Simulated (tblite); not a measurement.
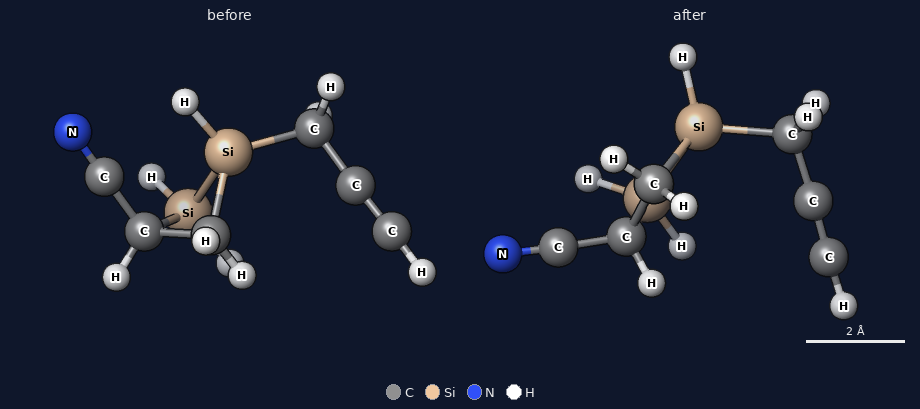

The structure of C6H9NSi2 before (left) and after (right) a relaxation, at one scale.

Style: ball-and-stick. Shown face on.

Theory: tblite, GFN2-xTB geometry optimisation, gas phase. 

Describe what moved and what it gained.

The N atom moves most after the best rigid fit: 2.58 Å. By element the largest moves are N 2.58 Å, H 2.12 Å, C 1.46 Å, Si 0.61 Å. Among the contacts that change: C–Si 2.606 → 3.807 Å, C–Si 2.341 → 2.736 Å, C–Si 2.362 → 2.697 Å, Si–Si 2.205 → 2.333 Å. Among the angles between lasting bonds that change: C–C–Si 87.2° → 101.8°, Si–C–C 88.8° → 100.9°, C–Si–H 116.9° → 106.5°. Among other motions, torsion angles change about C–C by about 70°, C–Si by about 55°, Si–Si by about 50°. After 162 geometry steps the energy has fallen by 1.788 eV. Cost: 5.5 s on 1 thread of Intel(R) Xeon(R) Processor @ 2.50GHz, on a shared host.
